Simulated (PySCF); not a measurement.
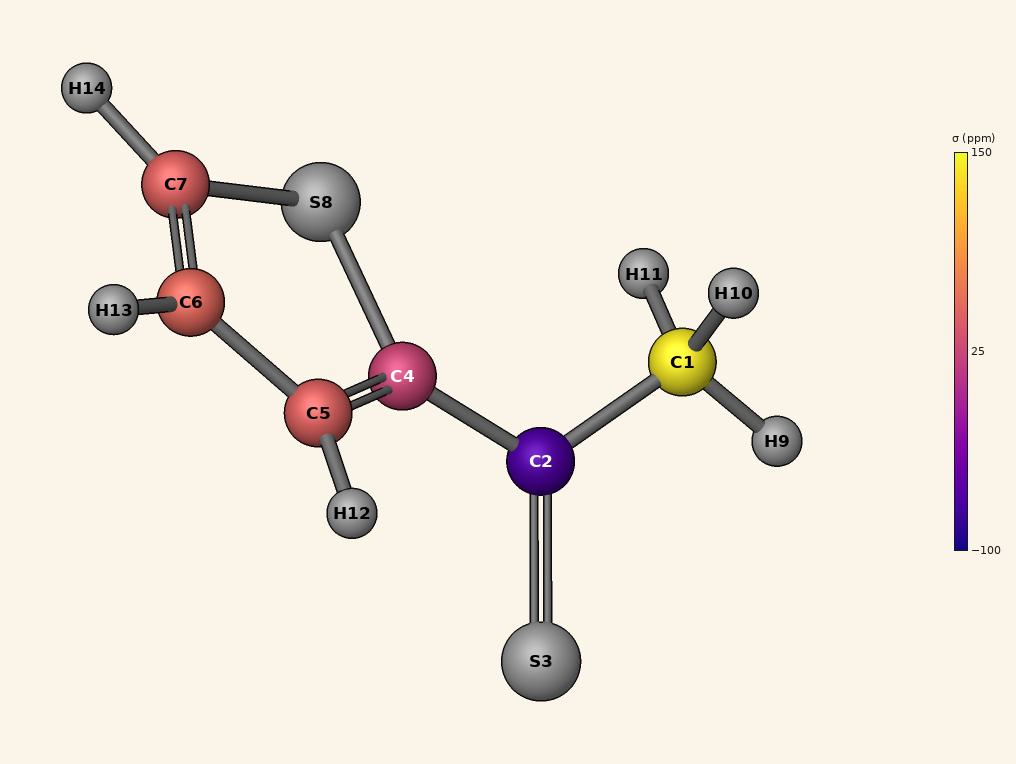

Atoms are coloured by their isotropic NMR shieldings (C only, the others grey). Geometry: an image of a reaction path computed with GFN2-xTB, not a minimum. Method: GIAO PBE0/pcSseg-1 NMR shielding, non-relativistic, gas phase (PySCF 2.14.0).

### Which C atom is the most shielded (lowest chemical shift)?

C1 (141.2 ppm).

### Which C atom is the least shielded (highest chemical shift)?

C2 (−66.8 ppm).

### How wide is the range of C shifts?

208.0 ppm.

List the isotropic NMR shieldings of the C atoms.

```json
{"atom": "C1", "σ (ppm)": "141.2"}
{"atom": "C2", "σ (ppm)": "−66.8"}
{"atom": "C4", "σ (ppm)": "26.0"}
{"atom": "C5", "σ (ppm)": "50.2"}
{"atom": "C6", "σ (ppm)": "54.7"}
{"atom": "C7", "σ (ppm)": "49.9"}
```

The PBE0/pcSseg-1 NMR shielding run behind this (14 atoms in its input) took 25 s on one thread of AMD EPYC 7R43, with a peak memory of 0.82 GiB. The host was shared with other jobs, which can slow a run.
